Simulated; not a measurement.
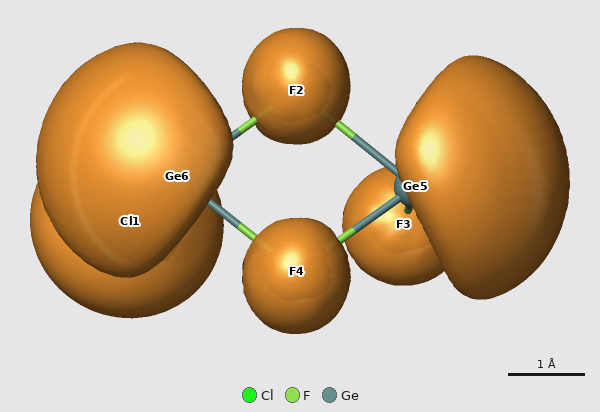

Figure. ClF₃Ge₂ (SMILES [F][Ge-]1[F+][Ge-]([Cl])[F+]1). Isosurface of the electron localisation function at 0.75 (orange), seen from one side. Only the valence region is drawn (cores and ρ < 0.01 e/Å³ removed).

Geometry: PBE-D3(BJ)/def2-SVP.

These are results of isolated molecule in a Gaussian basis; Kohn-Sham density functional theory, functional PBE0, not measurements.

The calculation's input:

```
crystal:
  periodic: [false, false, false]
  atoms:
    - {symbol: Cl, position_ang: [-1.955262, 0.308855, -4.323762]}
    - {symbol: F, position_ang: [-1.434238, 3.178898, -3.137691]}
    - {symbol: F, position_ang: [0.752173, 1.670195, -2.379532]}
    - {symbol: F, position_ang: [-1.821174, 1.462240, -1.396776]}
    - {symbol: Ge, position_ang: [-0.309479, 2.784076, -1.517186]}
    - {symbol: Ge, position_ang: [-2.924272, 1.823902, -3.045148]}
basis:
  gaussian: {orbitals: def2-SVPD}
hamiltonian: {xc: pbe0}
output: {forces: true, orbitals: {seedname: orbitals}}
```

Command:

```sh
dft run input.yaml --threads 2 --pin off --max-ram 4350MiB --events-out events.jsonl --progress --plain --runs-dir runs
```

Q: Describe the localisation domains.

A: The surface consists of two lobes on Ge, pointing away from the bonds (lone pairs), one region wrapped around Cl (its valence shell) and three regions wrapped around F (the valence shell of each).

Values along some short contacts:
Ge–F (1.76 Å): the ELF peaks at about 0.80 in the valence shell of F, 0.5 Å from its nucleus, and is about 0.20 at the midpoint. Ge–Cl (2.21 Å): the ELF peaks at about 0.85 in the valence shell of Cl, 0.8 Å from its nucleus, and is about 0.60 at the midpoint.

The run behind this (6 atoms in its input) needed 4.5 s of wall time on 2 threads of Intel Xeon 6975P-C (Granite Rapids). The host was shared, so the time is rough. The program was a development build.
